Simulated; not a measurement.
# AlClF2: what the fields show

Input file:

```
crystal:
  periodic: [false, false, false]
  atoms:
    - { symbol: Al, position_ang: [0.0, 0.0, 0.0] }
    - { symbol: Cl, position_ang: [0.0, 0.0, 2.23] }
    - { symbol: F, position_ang: [1.4635, 0.0, -0.845] }
    - { symbol: F, position_ang: [-1.4635, 0.0, -0.845] }
basis:
  gaussian: { orbitals: def2-SVP }
hamiltonian:
  xc: b3lyp
relax:
  f_tol: 0.02
  max_steps: 40
output:
  orbitals: {}
```

Run with:

```sh
dft run input.yaml --threads 2 --pin off --max-ram 3072MiB --backend cpu --events-out ev --progress --plain --runs-dir out
```

The fields are those of the relaxed geometry.

Level of theory: RKS B3LYP/def2-SVP.

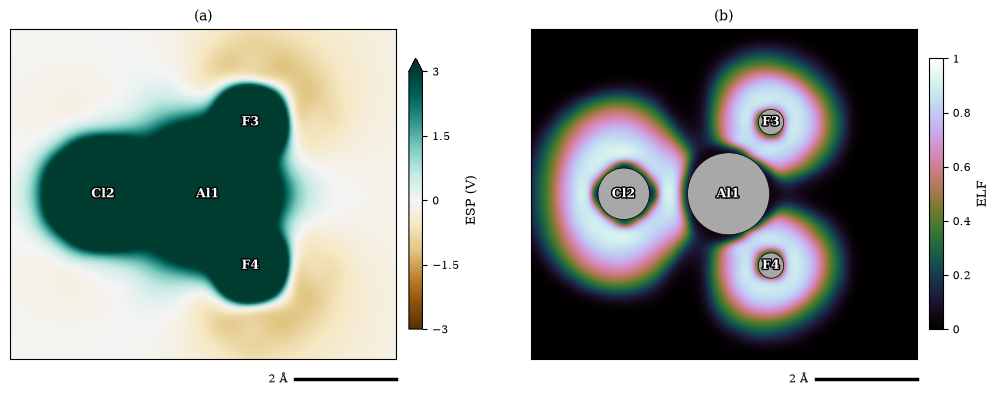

Figure 1. (a) molecular electrostatic potential; (b) electron localisation function on the molecular plane. Grey discs cover the atomic cores in the ELF map.

What does the map show?

Atoms in the plane: Al, Cl and F. Al–F (1.65 Å): the ELF peaks at about 0.85 in the valence shell of F, 0.6 Å from its nucleus, and is about 0.30 at the midpoint. Al–Cl (2.07 Å): the ELF peaks at about 0.90 in the valence shell of Cl, 0.9 Å from its nucleus, and is about 0.80 at the midpoint. The ELF also peaks beside F4, Cl2 and F3, away from the bonds: lone-pair regions. In this plane, outside the dense part of the molecule, the potential is most negative (−1.2 V) near F3 and F4.

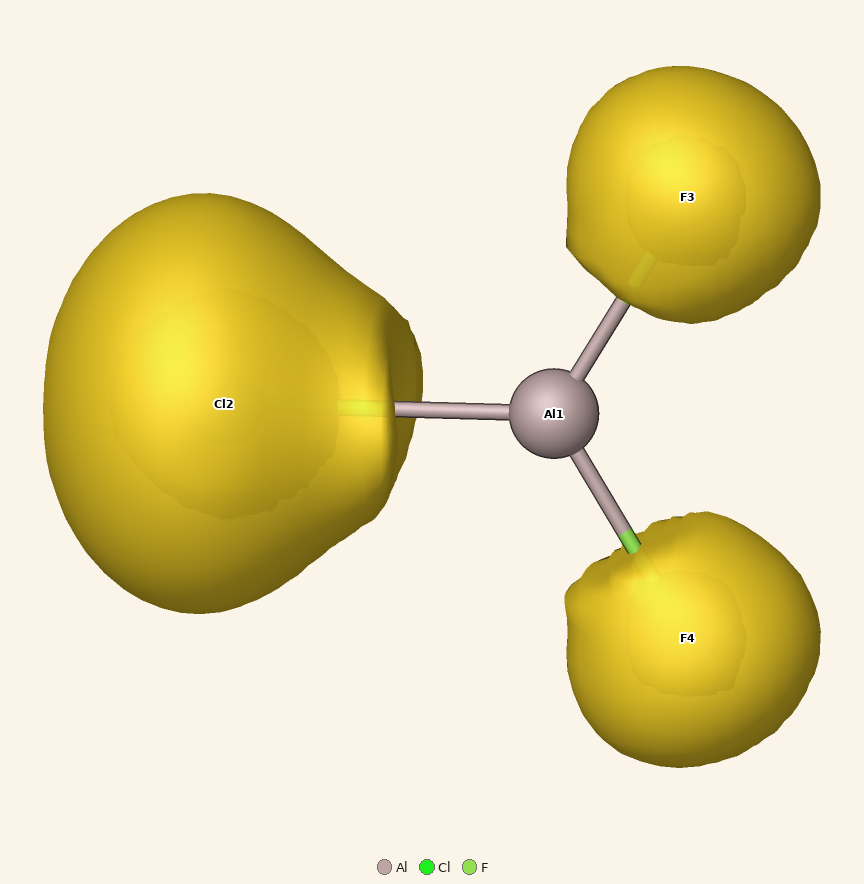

Figure 2. Isosurface of the ELF at 0.75 (yellow), seen at a tilt. Core shells and regions of very low density are left out.

Where are the electrons localised?

The surface consists of one region on Cl in which the atom's valence shell and bonds are merged and two regions wrapped around F (the valence shell of each).

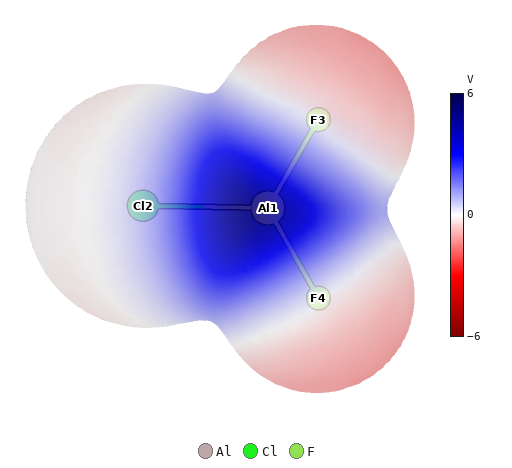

Figure 3. The electrostatic potential painted on the density surface at 0.002 e/bohr³, seen at a tilt; red is negative and blue positive.

Which sites attract a positive test charge, and which a negative one?

A positive charge is drawn to the negative regions and a negative charge to the positive ones. The most negative region (about −1.1 V, or −25 kcal/mol for a unit charge) lies over F3 and F4, the most positive (about +5.0 V, or +115 kcal/mol for a unit charge) over Al1.

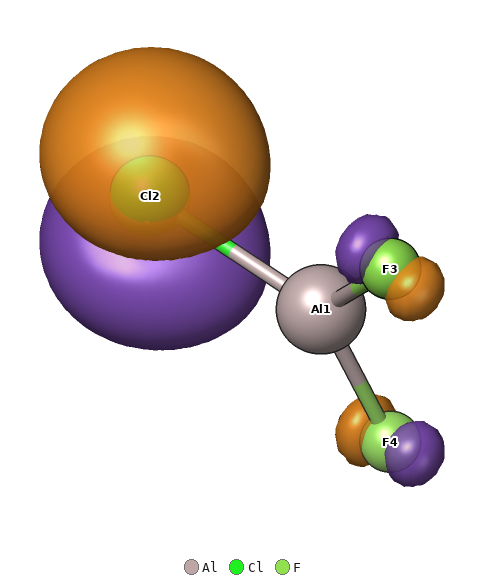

Figure 4. The HOMO at ±0.15 Å⁻³ᐟ² (orange and purple are the two phases), seen at an oblique angle.

Describe this orbital and give its energy.

Its weight (Hirshfeld) is mainly on Cl2 (about 90 %); it is symmetric in the molecular plane (an in-plane orbital: σ, lone-pair or in-plane π type); largely a lone pair of Cl2. Its energy is −9.40 eV.

Timing: the B3LYP/def2-SVP relaxation behind this (4 atoms in its input) took 5.9 s of wall time on 2 threads of Arm Neoverse V1, with a peak memory of 0.12 GiB. The host was shared, and the program was a development build.
